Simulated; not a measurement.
# Run report: Se, geometry relaxation (part 1 of 3)

Se (P6₃/mmc, 2 atoms in the cell), computed with DFT, PBE, PAW with the program's default frozen-core files, scalar-relativistic, no spin polarisation.

Its volume is 0.45 times that of the source entry. It belongs to a series of runs on one base structure; here: shape and atoms relaxed at 0.45 of the volume. Figures and captions count atoms from 1; the log counts them from 0 in places.

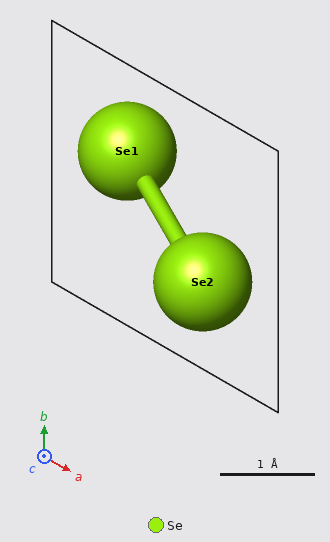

Fig. 1: The structure as given in the input (ball-and-stick view of the cell of the calculation, along the c axis; atoms are numbered from 1 in the order of the input).

### Input file
```yaml
crystal:
  lattice:
    - [2.8083668576, 0.0, 0.0]
    - [-1.4041834288, 2.4321170418, 0.0]
    - [0.0, 0.0, 2.9400535342]
  atoms:
    - { symbol: Se, position: [0.3333333333, 0.6666666667, 0.25] }
    - { symbol: Se, position: [0.6666666667, 0.3333333333, 0.75] }
kpoints:
  mp_grid: { grid: [14, 14, 8] }
scf:
  occupations: { method: fermi_dirac, width: 0.08 }
hamiltonian:
  xc: pbe
  pseudopotentials: { kind: paw }
output:
  forces: true
  stress: true
  write_density: true
  write_potential: true
  elf: true
  volumetric_format: npy
relax:
  f_tol: 0.005
  max_steps: 30
  cell: { stress_tol: 0.64, fix: [volume] }
```

Launch command:
```bash
dft run input.yaml --threads 1 --pin off --max-ram 2048MiB --backend cpu --events-out ev --progress --plain --runs-dir out
```

### Output
```
Engine: dft, x86_64-unknown-linux-gnu
Pseudopotentials: kind: paw
Pseudopotential: Se, paw, valence charge 16, recommended cutoff 420 eV (normal), Se.paw
Functional definition: PBE
  parameter kappa = 0.804
  parameter beta = 0.06672455060314922
  exchange = pbe_x(kappa = kappa, mu = beta*pi^2/3)
  correlation = pbe_c(beta = beta)
Crystal: 2 atoms, lattice volume = 20.081 Å³
Basis set: ecut = 420 eV, 393 PW (Γ), exchange–correlation on 40×40×40 points (8 copies of the dense FFT grid, shifted against one another)
Bands: 20, of which v1, the nominal top of the filled ones, is band 16 counted from 1 (15 counted from 0)
Symmetry: 24 space group operations
Space group: P63/mmc (ITA 194), of the structure as read, at distance tolerance 2.7e-5 Å
k-points: 120 of 1568
Non-local potential: Se, projectors of the file, l = 0: 2, l = 1: 2, l = 2: 3, l = 3: 1
PAW form: soft (Blöchl's): semilocal exchange-correlation on the pseudo side does not see the compensation charge
PAW one-centre angular grid: Se, 590 points (default); XC on 64 Gauss nodes
Initial density: superposition of atomic densities (neutral atoms: chi_scale 0, normalization atom), corrected by the library's trained network
Initial wavefunctions: pseudopotential atomic-orbital guess
Functional: x = pbe(κ = 0.804, μ = 0.2195149727645171), c = pbe(β = 0.06672455060314922)
SCF iter   1: F=—  HF=-10926.507072 eV  |F-HF|=—  |Δ(HF+E_count)|=         —  Δρ=2.11e-2  dr2=7.43e-2  ethr=1.77e-3  ⟨swp⟩=5.6  Hψ=12292  notcnv=0
preconditioner: auto → none  [metal: Δε(μ)=0.046 eV  Ē_g=16.784 eV  σ=0.080 eV  W_gap=0.14  n_scr=8 (ndim 8)  ℏωp=28.7 eV  f_vac=0.000  D(μ)=0.76/eV (n_scr^D=8)  sad-step TF]
SCF iter   2: F=—  HF=-10926.487623 eV  |F-HF|=—  |Δ(HF+E_count)|=   1.94e-2  Δρ=1.34e-2  dr2=3.28e-2  ethr=2.32e-4  ⟨swp⟩=2.0  Hψ=3782  notcnv=0
SCF iter   3: F=—  HF=-10926.475495 eV  |F-HF|=—  |Δ(HF+E_count)|=   1.21e-2  Δρ=1.55e-3  dr2=2.93e-4  ethr=1.02e-4  ⟨swp⟩=2.1  Hψ=3600  notcnv=0
SCF iter   4: F=—  HF=-10926.474758 eV  |F-HF|=—  |Δ(HF+E_count)|=   7.37e-4  Δρ=5.91e-4  dr2=2.30e-5  ethr=9.17e-7  ⟨swp⟩=2.5  Hψ=4590  notcnv=0
SCF iter   5: F=—  HF=-10926.474740 eV  |F-HF|=—  |Δ(HF+E_count)|=   1.80e-5  Δρ=3.27e-5  dr2=1.08e-7  ethr=7.18e-8  ⟨swp⟩=2.9  Hψ=4336  notcnv=0
SCF iter   6: F=-10926.474740 eV  HF=-10926.474740 eV  |F-HF|=1.50e-8  |Δ(HF+E_count)|=   1.01e-8  Δρ=5.80e-6  dr2=5.31e-9  ethr=3.13e-10  ⟨swp⟩=8.5  Hψ=16412  notcnv=0
SCF 1 converged in 6 iterations: F = -10926.474740 eV  dr2 = 5.31e-9
  greatest PAW one-centre occupation: 1.000 electrons in one spin orbital (limit 2), on the Se atom at site 1 (counted from 0), in its partial waves of l = 2
relax step   1: F+E_penalty+E_count = -10926.47474034 eV  Δ(F+E_penalty+E_count) = +0.000e0 eV  max|allowed force component| = 2.313e-18 eV/Å  Δτ_max = 0.0000 Å  P = +281.969 GPa  Ω = 20.081 Å³  fix = [volume]  reactions: volume +281.969 GPa  (6 SCF iters, dr2 threshold 1.00e-7 eV, accepted)
Basis set: ecut = 420 eV, 389 PW (Γ), exchange–correlation on 40×40×40 points (8 copies of the dense FFT grid, shifted against one another)
Initial density: handed on by an earlier stage of this run
Initial wavefunctions: those handed on with the density
iter 1 solved again at ethr=5.15e-6 eV; its pass at ethr=3.10e-3 eV (dr2=1.65e-3 eV) is discarded
SCF iter   1: F=—  HF=-10927.115922 eV  |F-HF|=—  |Δ(HF+E_count)|=         —  Δρ=4.22e-3  dr2=1.79e-3  ethr=5.15e-6  ⟨swp⟩=2.0  Hψ=15681  notcnv=0
preconditioner: auto → none  [metal: Δε(μ)=0.058 eV  Ē_g=16.582 eV  σ=0.080 eV  W_gap=0.18  n_scr=8 (ndim 8)  ℏωp=28.7 eV  f_vac=0.000  D(μ)=0.68/eV (n_scr^D=2)]
SCF iter   2: F=—  HF=-10927.116085 eV  |F-HF|=—  |Δ(HF+E_count)|=   1.63e-4  Δρ=2.04e-3  dr2=4.07e-4  ethr=5.15e-6  ⟨swp⟩=1.0  Hψ=2400  notcnv=0
SCF iter   3: F=—  HF=-10927.116223 eV  |F-HF|=—  |Δ(HF+E_count)|=   1.38e-4  Δρ=1.88e-4  dr2=3.07e-6  ethr=1.27e-6  ⟨swp⟩=2.0  Hψ=3116  notcnv=0
SCF iter   4: F=—  HF=-10927.116227 eV  |F-HF|=—  |Δ(HF+E_count)|=   4.27e-6  Δρ=5.95e-5  dr2=2.44e-7  ethr=6.25e-10  ⟨swp⟩=10.1  Hψ=21304  notcnv=0
SCF iter   5: F=-10927.116227 eV  HF=-10927.116227 eV  |F-HF|=2.26e-8  |Δ(HF+E_count)|=   5.34e-8  Δρ=1.33e-5  dr2=1.55e-8  ethr=6.25e-10  ⟨swp⟩=8.7  Hψ=19350  notcnv=0
SCF 2 converged in 5 iterations: F = -10927.116227 eV  dr2 = 1.55e-8
relax step   2: F+E_penalty+E_count = -10927.11622693 eV  Δ(F+E_penalty+E_count) = -6.415e-1 eV  max|allowed force component| = 2.776e-17 eV/Å  Δτ_max = 0.0000 Å  P = +274.762 GPa  Ω = 20.081 Å³  energy of the carried Pulay correction = -5.263e-5 eV  fix = [volume]  reactions: volume +274.762 GPa  (5 SCF iters, dr2 threshold 2.00e-7 eV, accepted)
Basis set: ecut = 420 eV, 377 PW (Γ), exchange–correlation on 40×40×40 points (8 copies of the dense FFT grid, shifted against one another)
iter 1 solved again at ethr=6.14e-6 eV; its pass at ethr=3.10e-3 eV (dr2=1.97e-3 eV) is discarded
SCF iter   1: F=—  HF=-10927.672043 eV  |F-HF|=—  |Δ(HF+E_count)|=         —  Δρ=4.78e-3  dr2=2.32e-3  ethr=6.14e-6  ⟨swp⟩=2.9  Hψ=16926  notcnv=0
preconditioner: auto → none  [metal: Δε(μ)=0.021 eV  Ē_g=16.357 eV  σ=0.080 eV  W_gap=0.06  n_scr=8 (ndim 8)  ℏωp=28.7 eV  f_vac=0.000  D(μ)=0.64/eV (n_scr^D=2)]
SCF iter   2: F=—  HF=-10927.671933 eV  |F-HF|=—  |Δ(HF+E_count)|=   1.10e-4  Δρ=2.20e-3  dr2=4.62e-4  ethr=6.14e-6  ⟨swp⟩=2.0  Hψ=4286  notcnv=0
SCF iter   3: F=—  HF=-10927.672012 eV  |F-HF|=—  |Δ(HF+E_count)|=   7.91e-5  Δρ=2.20e-4  dr2=3.93e-6  ethr=1.44e-6  ⟨swp⟩=2.1  Hψ=2957  notcnv=0
SCF iter   4: F=—  HF=-10927.672044 eV  |F-HF|=—  |Δ(HF+E_count)|=   3.12e-5  Δρ=6.70e-5  dr2=3.15e-7  ethr=6.25e-10  ⟨swp⟩=10.7  Hψ=22907  notcnv=0
SCF iter   5: F=-10927.672044 eV  HF=-10927.672044 eV  |F-HF|=8.60e-10  |Δ(HF+E_count)|=   1.61e-7  Δρ=6.37e-6  dr2=4.47e-9  ethr=6.25e-10  ⟨swp⟩=8.8  Hψ=17207  notcnv=0
SCF 3 converged in 5 iterations: F = -10927.672044 eV  dr2 = 4.47e-9
  Residual-converged pass: ⟨swp⟩=1.0  Hψ=2881  notcnv=0  max |occ|·‖R‖ = 7.1e-9 eV (tolerance 1.0e-8 eV)  dr2=4.47e-9  dr2_onsite=1.38e-9  max |Δocc| = 2.8e-11
relax step   3: F+E_penalty+E_count = -10927.67204383 eV  Δ(F+E_penalty+E_count) = -5.558e-1 eV  max|allowed force component| = 5.551e-17 eV/Å  Δτ_max = 0.0000 Å  P = +266.407 GPa  Ω = 20.081 Å³  energy of the carried Pulay correction = -1.067e-4 eV  fix = [volume]  reactions: volume +266.407 GPa  (5 SCF iters, dr2 threshold 2.00e-7 eV, accepted)
Basis set: ecut = 420 eV, 413 PW (Γ), exchange–correlation on 40×40×40 points (8 copies of the dense FFT grid, shifted against one another)
iter 1 solved again at ethr=8.26e-6 eV; its pass at ethr=3.10e-3 eV (dr2=2.64e-3 eV) is discarded
SCF iter   1: F=—  HF=-10928.113851 eV  |F-HF|=—  |Δ(HF+E_count)|=         —  Δρ=5.11e-3  dr2=2.89e-3  ethr=8.26e-6  ⟨swp⟩=2.5  Hψ=17567  notcnv=0
preconditioner: auto → none  [metal: Δε(μ)=0.099 eV  Ē_g=16.168 eV  σ=0.080 eV  W_gap=0.30  n_scr=8 (ndim 8)  ℏωp=28.7 eV  f_vac=0.000  D(μ)=0.56/eV (n_scr^D=2)]
SCF iter   2: F=—  HF=-10928.113474 eV  |F-HF|=—  |Δ(HF+E_count)|=   3.78e-4  Δρ=2.31e-3  dr2=5.07e-4  ethr=8.26e-6  ⟨swp⟩=2.5  Hψ=4492  notcnv=0
SCF iter   3: F=—  HF=-10928.113532 eV  |F-HF|=—  |Δ(HF+E_count)|=   5.80e-5  Δρ=3.52e-4  dr2=9.56e-6  ethr=1.58e-6  ⟨swp⟩=2.2  Hψ=3137  notcnv=0
SCF iter   4: F=—  HF=-10928.113473 eV  |F-HF|=—  |Δ(HF+E_count)|=   5.91e-5  Δρ=8.04e-5  dr2=4.51e-7  ethr=2.99e-8  ⟨swp⟩=2.0  Hψ=4325  notcnv=0
iter 5 did not close the SCF: its close was put off for the readings that it lacked (scf_convergence_deferred on its scf_iter line)
SCF iter   5: F=-10928.113473 eV  HF=-10928.113473 eV  |F-HF|=2.14e-9  |Δ(HF+E_count)|=   2.13e-7  Δρ=7.09e-6  dr2=2.92e-9  ethr=1.41e-9  ⟨swp⟩=2.8  Hψ=4283  notcnv=0
SCF iter   6: F=-10928.113473 eV  HF=-10928.113473 eV  |F-HF|=1.82e-11  |Δ(HF+E_count)|=   2.34e-9  Δρ=7.88e-7  dr2=3.21e-11  ethr=9.13e-12  ⟨swp⟩=6.6  Hψ=16331  notcnv=0
SCF 4 converged in 6 iterations: F = -10928.113473 eV  dr2 = 3.21e-11
relax step   4: F+E_penalty+E_count = -10928.11347286 eV  Δ(F+E_penalty+E_count) = -4.414e-1 eV  max|allowed force component| = 2.313e-17 eV/Å  Δτ_max = 0.0000 Å  P = +256.704 GPa  Ω = 20.081 Å³  energy of the carried Pulay correction = -1.624e-4 eV  fix = [volume]  reactions: volume +256.704 GPa  (6 SCF iters, dr2 threshold 2.00e-7 eV, accepted)
iter 1 solved again at ethr=1.11e-5 eV; its pass at ethr=3.10e-3 eV (dr2=3.55e-3 eV) is discarded
SCF iter   1: F=—  HF=-10928.416727 eV  |F-HF|=—  |Δ(HF+E_count)|=         —  Δρ=6.01e-3  dr2=3.74e-3  ethr=1.11e-5  ⟨swp⟩=2.4  Hψ=17672  notcnv=0
preconditioner: auto → none  [metal: Δε(μ)=0.072 eV  Ē_g=16.045 eV  σ=0.080 eV  W_gap=0.22  n_scr=8 (ndim 8)  ℏωp=28.7 eV  f_vac=0.000  D(μ)=0.77/eV (n_scr^D=2)]
SCF iter   2: F=—  HF=-10928.416186 eV  |F-HF|=—  |Δ(HF+E_count)|=   5.42e-4  Δρ=2.80e-3  dr2=6.89e-4  ethr=1.11e-5  ⟨swp⟩=2.5  Hψ=4373  notcnv=0
SCF iter   3: F=—  HF=-10928.416224 eV  |F-HF|=—  |Δ(HF+E_count)|=   3.83e-5  Δρ=4.22e-4  dr2=1.26e-5  ethr=2.15e-6  ⟨swp⟩=1.9  Hψ=3377  notcnv=0
SCF iter   4: F=—  HF=-10928.416052 eV  |F-HF|=—  |Δ(HF+E_count)|=   1.72e-4  Δρ=9.75e-5  dr2=6.40e-7  ethr=3.95e-8  ⟨swp⟩=2.0  Hψ=4344  notcnv=0
iter 5 did not close the SCF: its close was put off for the readings that it lacked (scf_convergence_deferred on its scf_iter line)
SCF iter   5: F=-10928.416052 eV  HF=-10928.416052 eV  |F-HF|=1.19e-9  |Δ(HF+E_count)|=   1.56e-7  Δρ=7.60e-6  dr2=2.95e-9  ethr=2.00e-9  ⟨swp⟩=2.1  Hψ=4247  notcnv=0
SCF iter   6: F=-10928.416052 eV  HF=-10928.416052 eV  |F-HF|=0.00e0  |Δ(HF+E_count)|=   2.90e-9  Δρ=9.63e-7  dr2=4.27e-11  ethr=9.21e-12  ⟨swp⟩=6.5  Hψ=17327  notcnv=0
SCF 5 converged in 6 iterations: F = -10928.416052 eV  dr2 = 4.27e-11
relax step   5: F+E_penalty+E_count = -10928.41605230 eV  Δ(F+E_penalty+E_count) = -3.026e-1 eV  max|allowed force component| = 1.850e-17 eV/Å  Δτ_max = 0.0000 Å  P = +247.435 GPa  Ω = 20.081 Å³  energy of the carried Pulay correction = -2.198e-4 eV  fix = [volume]  reactions: volume +247.435 GPa  (6 SCF iters, dr2 threshold 2.00e-7 eV, accepted)
Basis set: ecut = 420 eV, 391 PW (Γ), exchange–correlation on 40×40×40 points (8 copies of the dense FFT grid, shifted against one another)
iter 1 solved again at ethr=1.05e-5 eV; its pass at ethr=3.10e-3 eV (dr2=3.36e-3 eV) is discarded
SCF iter   1: F=—  HF=-10928.571952 eV  |F-HF|=—  |Δ(HF+E_count)|=         —  Δρ=6.05e-3  dr2=3.56e-3  ethr=1.05e-5  ⟨swp⟩=2.4  Hψ=17905  notcnv=0
preconditioner: auto → none  [metal: Δε(μ)=0.027 eV  Ē_g=16.008 eV  σ=0.080 eV  W_gap=0.08  n_scr=8 (ndim 8)  ℏωp=28.7 eV  f_vac=0.000  D(μ)=0.69/eV (n_scr^D=2)]
SCF iter   2: F=—  HF=-10928.571563 eV  |F-HF|=—  |Δ(HF+E_count)|=   3.89e-4  Δρ=2.90e-3  dr2=7.00e-4  ethr=1.05e-5  ⟨swp⟩=2.3  Hψ=4000  notcnv=0
SCF iter   3: F=—  HF=-10928.571625 eV  |F-HF|=—  |Δ(HF+E_count)|=   6.22e-5  Δρ=3.90e-4  dr2=1.01e-5  ethr=2.19e-6  ⟨swp⟩=1.7  Hψ=2910  notcnv=0
SCF iter   4: F=—  HF=-10928.571631 eV  |F-HF|=—  |Δ(HF+E_count)|=   6.15e-6  Δρ=1.10e-4  dr2=9.84e-7  ethr=3.15e-8  ⟨swp⟩=2.6  Hψ=5099  notcnv=0
iter 5 did not close the SCF: its close was put off for the readings that it lacked (scf_convergence_deferred on its scf_iter line)
SCF iter   5: F=-10928.571631 eV  HF=-10928.571631 eV  |F-HF|=9.08e-9  |Δ(HF+E_count)|=   9.12e-9  Δρ=1.11e-5  dr2=1.67e-8  ethr=3.08e-9  ⟨swp⟩=2.7  Hψ=4338  notcnv=0
SCF iter   6: F=-10928.571631 eV  HF=-10928.571631 eV  |F-HF|=5.46e-11  |Δ(HF+E_count)|=   4.63e-9  Δρ=1.59e-6  dr2=1.23e-10  ethr=5.21e-11  ⟨swp⟩=6.9  Hψ=17342  notcnv=0
SCF 6 converged in 6 iterations: F = -10928.571631 eV  dr2 = 1.23e-10
relax step   6: F+E_penalty+E_count = -10928.57163117 eV  Δ(F+E_penalty+E_count) = -1.556e-1 eV  max|allowed force component| = 3.701e-17 eV/Å  Δτ_max = 0.0000 Å  P = +240.909 GPa  Ω = 20.081 Å³  energy of the carried Pulay correction = -2.807e-4 eV  fix = [volume]  reactions: volume +240.909 GPa  (6 SCF iters, dr2 threshold 2.00e-7 eV, accepted)
iter 1 solved again at ethr=5.42e-6 eV; its pass at ethr=3.10e-3 eV (dr2=1.73e-3 eV) is discarded
SCF iter   1: F=—  HF=-10928.558830 eV  |F-HF|=—  |Δ(HF+E_count)|=         —  Δρ=4.52e-3  dr2=1.84e-3  ethr=5.42e-6  ⟨swp⟩=3.2  Hψ=18871  notcnv=0
preconditioner: auto → none  [metal: Δε(μ)=0.045 eV  Ē_g=16.028 eV  σ=0.080 eV  W_gap=0.14  n_scr=2 (ndim 8)  ℏωp=28.7 eV  f_vac=0.000  D(μ)=0.66/eV (n_scr^D=2)]
SCF iter   2: F=—  HF=-10928.558683 eV  |F-HF|=—  |Δ(HF+E_count)|=   1.48e-4  Δρ=2.19e-3  dr2=3.71e-4  ethr=5.42e-6  ⟨swp⟩=2.1  Hψ=4231  notcnv=0
SCF iter   3: F=—  HF=-10928.558726 eV  |F-HF|=—  |Δ(HF+E_count)|=   4.37e-5  Δρ=2.92e-4  dr2=5.77e-6  ethr=1.16e-6  ⟨swp⟩=1.2  Hψ=2512  notcnv=0
SCF iter   4: F=—  HF=-10928.559151 eV  |F-HF|=—  |Δ(HF+E_count)|=   4.25e-4  Δρ=6.93e-5  dr2=5.12e-7  ethr=1.80e-8  ⟨swp⟩=2.2  Hψ=4498  notcnv=0
iter 5 did not close the SCF: its close was put off for the readings that it lacked (scf_convergence_deferred on its scf_iter line)
SCF iter   5: F=-10928.559151 eV  HF=-10928.559151 eV  |F-HF|=2.94e-8  |Δ(HF+E_count)|=   6.59e-8  Δρ=1.62e-5  dr2=4.38e-8  ethr=1.60e-9  ⟨swp⟩=2.2  Hψ=4383  notcnv=0
SCF iter   6: F=-10928.559151 eV  HF=-10928.559151 eV  |F-HF|=2.44e-10  |Δ(HF+E_count)|=   2.02e-8  Δρ=1.45e-6  dr2=3.22e-10  ethr=1.37e-10  ⟨swp⟩=7.0  Hψ=17633  notcnv=0
SCF 7 converged in 6 iterations: F = -10928.559151 eV  dr2 = 3.22e-10
```

Timing: the run behind this (2 atoms in its input) took 59 s on one thread of AMD EPYC 7R43 (Zen 3), with a peak memory of 0.4 GiB. The host was shared, and the program was a development build.
